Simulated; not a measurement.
## Geometry relaxation, with input and output: C₂H₅FOS (part 1 of 2)

The run: geometry relaxation of C₂H₅FOS. Method and program: RKS BHLYP-D4/cc-pVDZ.

The input holds or restrains some coordinates. It belongs to a series of runs on one base structure; here: pulled along the bonds that form and break, towards end B. Figures and captions count atoms from 1; the log counts them from 0 in places.

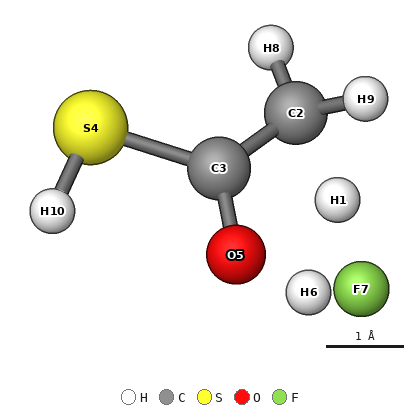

**Figure 1.** The starting structure (ball-and-stick view, seen at a tilt; atoms are numbered from 1 in the order of the input).

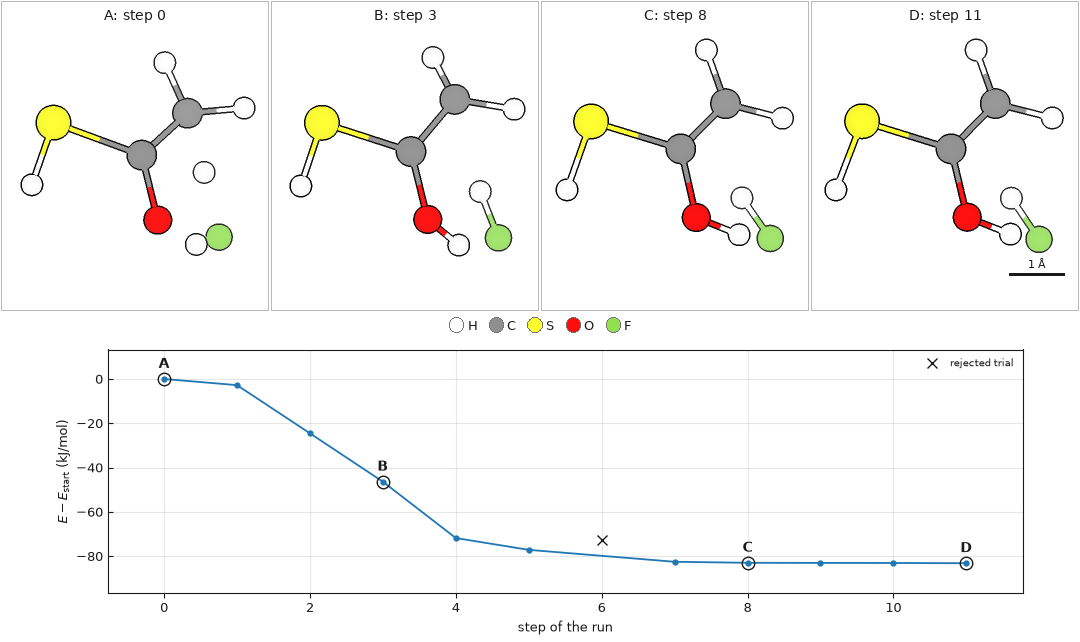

**Figure 2.** Frames of the restrained relaxation (ball-and-stick view, seen at a tilt) above the curves, on which the letters mark them (the first geometry is step 0 here and step 1 in the log).

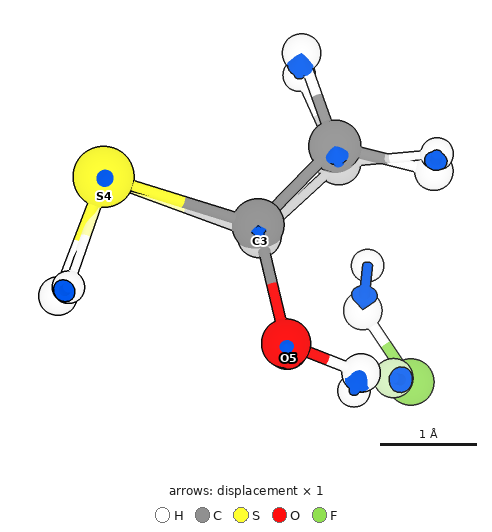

**Figure 3.** Start (faint) and end (solid) with the displacements as blue arrows, at true length (ball-and-stick view, seen at a tilt). The two geometries are laid on each other by the best rigid fit. After 11 geometry steps the energy has fallen by 83.2 kJ/mol. Largest force component: 1.6 eV/Å at the start, 0.88 eV/Å at the end. The line search rejected the trial step at point 6 (counted from 0) and went back. The largest move after the best rigid fit is that of H1, 0.72 Å. Largest moves by element: H 0.72 Å, F 0.42 Å, C 0.29 Å, S 0.17 Å, O 0.12 Å. Among the contacts that change: O5–H6 1.274 → 0.964 Å, H1–F7 1.211 → 0.908 Å, C2–C3 1.409 → 1.336 Å, C3–O5 1.272 → 1.341 Å. New bonds form: H1–F7 (1.21 → 0.91 Å), O5–H6 (1.27 → 0.96 Å). Among the angles that change: H8–C2–H9 113.4° → 118.8°, C3–C2–H9 115.5° → 120.6°, S4–C3–O5 117.1° → 112.2°. (Atoms are counted from 1 in the order of the input.)

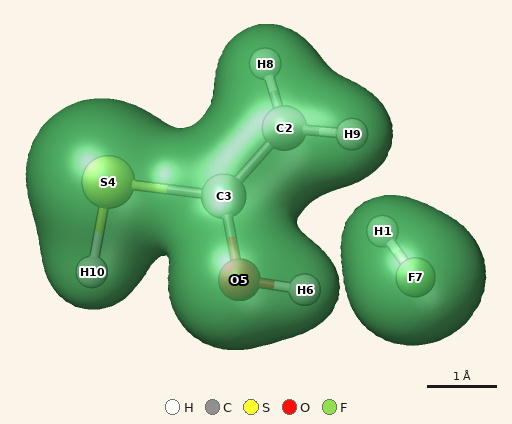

**Figure 4.** Isosurface of the total electron density at 0.2 e/Å³ (green), seen face on. At this value the surface falls into two separate pieces. It is pinched off along the C···H (2.37 Å) contacts. On the grid the lowest density along these lines, outside the cores, is 0.09 e/Å³ (C···H, 2.37 Å), 2.3 e/Å³ (C–C, 1.34 Å), 2 e/Å³ (C–O, 1.34 Å) and 1.4 e/Å³ (C–S, 1.77 Å).

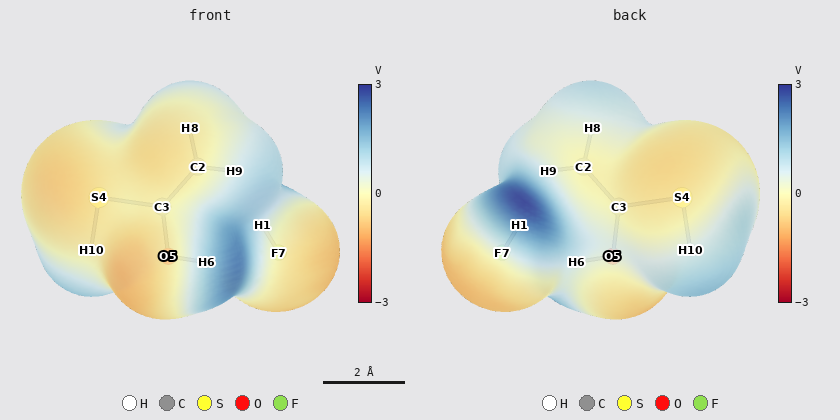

**Figure 5.** The electrostatic potential painted on the density surface at 0.002 e/bohr³, seen at a tilt and from behind; the colour scale runs from red (negative) to blue (positive). A positive charge is drawn to the negative regions and a negative charge to the positive ones.

The input and output of the run follow.

Input file
```yaml
crystal:
  periodic: [false, false, false]
  atoms:
    - { symbol: H, position_ang: [0.4271, 0.5685, 1.2592] }
    - { symbol: C, position_ang: [0.7727, -0.556, 0.514] }
    - { symbol: C, position_ang: [-0.1579, -0.2793, -0.5069] }
    - { symbol: S, position_ang: [-1.2481, -1.5454, -1.0612] }
    - { symbol: O, position_ang: [-0.3616, 0.8958, -0.9505] }
    - { symbol: H, position_ang: [-0.099, 1.6389, 0.0508] }
    - { symbol: F, position_ang: [0.1377, 1.7444, 1.2254] }
    - { symbol: H, position_ang: [0.7486, -1.5497, 0.9322] }
    - { symbol: H, position_ang: [1.7769, -0.1839, 0.3432] }
    - { symbol: H, position_ang: [-1.9964, -0.7333, -1.8062] }
basis:
  gaussian: { orbitals: cc-pVDZ }
hamiltonian:
  xc: { name: BHLYP }
  dispersion: d4
relax:
  f_tol: 0.15
  max_steps: 25
  restrain:
    - { distance: [4, 5], at: 0.97, k: 30.0 }
    - { distance: [0, 6], at: 0.88, k: 30.0 }
    - { distance: [1, 0], at: 2.37, k: 30.0 }
    - { distance: [5, 6], at: 2.18, k: 30.0 }
output:
  orbitals: {}
```

Run as:
```bash
dft run input.yaml --threads 2 --pin off --max-ram 3072MiB --backend cpu --events-out ev --progress --plain --runs-dir out
```

The program's output
```
The last accepted step is kept in [file] (removed where the run ends without a failure and the disk answers)
Engine: dft, x86_64-unknown-linux-gnu
Functional definition: BHLYP
  parameter a = 0.5
  exchange = (1 - a)*b88_x + a*exact_x
  correlation = lyp_c
1070 factors; integrals over basis functions are off by at most 3.4e-4 eV
mean field evaluation 1: about -17745.9710 eV, gradient 4.5e1 eV
mean field evaluation 2: about -17746.4655 eV, gradient 4.4e1 eV
mean field evaluation 4: about -17749.9573 eV, gradient 2.1e0 eV
mean field evaluation 8: about -17750.0460 eV, gradient 1.4e-1 eV
mean field evaluation 16: about -17750.0461 eV, gradient 1.2e-4 eV
mean field -17750.04605533 eV, -652.3021611200 hartree, gradient 3.3e-5 eV, S^2 0.000000; 0 other end points of the search recorded, 0 dependent functions left out
the calculation of the forces begins
reference -17750.04620287 eV, -652.3021665420 hartree; 25, 25 occupied and 74, 74 virtual orbitals, 1070 factors
relax step   1: F+E_penalty+E_count = -17750.26517324 eV  Δ(F+E_penalty+E_count) = +0.000e0 eV  max|allowed force component| = 1.569e0 eV/Å  E_restraint = 31.68949258 eV  max|allowed force component, restraints' pulls added| = 3.554e1 eV/Å  Δτ_max = 0.0000 Å  (29 SCF iters, accepted)
  distance O 4 - H 5 = 1.2743 Å
  distance H 0 - F 6 = 1.2115 Å
  distance C 1 - H 0 = 1.3926 Å
  distance H 5 - F 6 = 1.2028 Å
these checks for a lower state are left out or cut short: starts, cluster_reference, orbital_swaps, neighbouring_geometries, increment
1070 factors; integrals over basis functions are off by at most 5.6e-4 eV
mean field -17750.07240513 eV, -652.3031294573 hartree, gradient 2.5e-5 eV, S^2 0.000000; 0 other end points of the search recorded, 0 dependent functions left out
[... from here on the field's lines of each further geometry are left out, up to the last ...]
relax step   2: F+E_penalty+E_count = -17750.29400311 eV  Δ(F+E_penalty+E_count) = -2.883e-2 eV  max|allowed force component| = 3.427e0 eV/Å  E_restraint = 13.74079618 eV  max|allowed force component, restraints' pulls added| = 2.501e1 eV/Å  Δτ_max = 0.1946 Å  (37 SCF iters, accepted)
relax step   3: F+E_penalty+E_count = -17750.51933507 eV  Δ(F+E_penalty+E_count) = -2.253e-1 eV  max|allowed force component| = 5.146e0 eV/Å  E_restraint = 3.12550470 eV  max|allowed force component, restraints' pulls added| = 1.031e1 eV/Å  Δτ_max = 0.1949 Å  (36 SCF iters, accepted)
relax step   4: F+E_penalty+E_count = -17750.74579725 eV  Δ(F+E_penalty+E_count) = -2.265e-1 eV  max|allowed force component| = 1.676e0 eV/Å  E_restraint = 0.22331141 eV  max|allowed force component, restraints' pulls added| = 2.699e0 eV/Å  Δτ_max = 0.1905 Å  (32 SCF iters, accepted)
relax step   5: F+E_penalty+E_count = -17751.00934832 eV  Δ(F+E_penalty+E_count) = -2.636e-1 eV  max|allowed force component| = 8.062e-1 eV/Å  E_restraint = 0.02610487 eV  max|allowed force component, restraints' pulls added| = 1.168e0 eV/Å  Δτ_max = 0.1953 Å  (31 SCF iters, accepted)
relax step   6: F+E_penalty+E_count = -17751.06453940 eV  Δ(F+E_penalty+E_count) = -5.519e-2 eV  max|allowed force component| = 9.991e-1 eV/Å  E_restraint = 0.03235003 eV  max|allowed force component, restraints' pulls added| = 1.558e0 eV/Å  Δτ_max = 0.1939 Å  (31 SCF iters, accepted)
relax step   7: F+E_penalty+E_count = -17751.02065431 eV  Δ(F+E_penalty+E_count) = +4.389e-2 eV  max|allowed force component| = 1.260e0 eV/Å  E_restraint = 0.00823418 eV  max|allowed force component, restraints' pulls added| = 1.333e0 eV/Å  Δτ_max = 0.2000 Å  (37 SCF iters, rejected (line search))
relax step   8: F+E_penalty+E_count = -17751.12039071 eV  Δ(F+E_penalty+E_count) = -5.585e-2 eV  max|allowed force component| = 7.775e-1 eV/Å  E_restraint = 0.01697454 eV  max|allowed force component, restraints' pulls added| = 7.114e-1 eV/Å  Δτ_max = 0.0974 Å  (31 SCF iters, accepted)
relax step   9: F+E_penalty+E_count = -17751.12512985 eV  Δ(F+E_penalty+E_count) = -4.739e-3 eV  max|allowed force component| = 8.552e-1 eV/Å  E_restraint = 0.01418094 eV  max|allowed force component, restraints' pulls added| = 3.029e-1 eV/Å  Δτ_max = 0.0523 Å  (32 SCF iters, accepted)
relax step  10: F+E_penalty+E_count = -17751.12562682 eV  Δ(F+E_penalty+E_count) = -4.970e-4 eV  max|allowed force component| = 8.094e-1 eV/Å  E_restraint = 0.01333682 eV  max|allowed force component, restraints' pulls added| = 1.715e-1 eV/Å  Δτ_max = 0.0384 Å  (32 SCF iters, accepted)
relax step  11: F+E_penalty+E_count = -17751.12595595 eV  Δ(F+E_penalty+E_count) = -3.291e-4 eV  max|allowed force component| = 8.943e-1 eV/Å  E_restraint = 0.01236031 eV  max|allowed force component, restraints' pulls added| = 1.878e-1 eV/Å  Δτ_max = 0.0547 Å  (32 SCF iters, accepted)
the calculation of the forces begins
reference -17750.91372613 eV, -652.3340474340 hartree; 25, 25 occupied and 74, 74 virtual orbitals, 1070 factors
relax step  12: F+E_penalty+E_count = -17751.12718708 eV  Δ(F+E_penalty+E_count) = -1.231e-3 eV  max|allowed force component| = 8.818e-1 eV/Å  E_restraint = 0.01290082 eV  max|allowed force component, restraints' pulls added| = 1.968e-2 eV/Å  Δτ_max = 0.0145 Å  (33 SCF iters, accepted)
  distance O 4 - H 5 = 0.9642 Å
  distance H 0 - F 6 = 0.9082 Å
  distance C 1 - H 0 = 2.3674 Å
  distance H 5 - F 6 = 2.1752 Å
1070 factors; integrals over basis functions are off by at most 8.9e-4 eV
mean field -17750.91357602 eV, -652.3340419175 hartree, gradient 9.3e-6 eV, S^2 0.000000; 1 other end points of the search recorded, 0 dependent functions left out
the calculation of the forces begins
reference -17750.91372613 eV, -652.3340474340 hartree; 25, 25 occupied and 74, 74 virtual orbitals, 1070 factors
Total energy: -17751.12733719 eV, -652.3418974954 hartree
Atom 0 at     0.107922     0.989933     1.727877 Å, force    -0.103127    -0.881845     0.060093 eV/Å
Atom 1 at     0.850996    -0.741657     0.294719 Å, force    -0.035873     0.071504     0.035707 eV/Å
Atom 2 at    -0.117060    -0.390177    -0.556408 Å, force    -0.005490    -0.019678    -0.006457 eV/Å
Atom 3 at    -1.251386    -1.581965    -1.207764 Å, force     0.018838    -0.006552     0.002269 eV/Å
Atom 4 at    -0.335014     0.838371    -1.048535 Å, force     0.091512     0.112111     0.093367 eV/Å
Atom 5 at     0.154204     1.483431    -0.524784 Å, force    -0.085023    -0.084968     0.053112 eV/Å
Atom 6 at     0.243224     1.880520     1.612002 Å, force     0.127102     0.802482    -0.245851 eV/Å
Atom 7 at     0.919510    -1.757851     0.656816 Å, force    -0.002216    -0.008685     0.005147 eV/Å
Atom 8 at     1.628738    -0.036887     0.566675 Å, force     0.004546     0.004938     0.002858 eV/Å
Atom 9 at    -2.201134    -0.683719    -1.520597 Å, force    -0.010270     0.010694    -0.000246 eV/Å
Dipole moment:    -0.026872    -0.037043     0.133483 e Å
```

Timing: the BHLYP-D4/cc-pVDZ relaxation behind this (10 atoms in its input) needed 20 s on 2 threads of Intel Xeon 6975P-C (Granite Rapids), with a peak memory of 0.26 GiB. The host was shared with other jobs. The program was a development build.
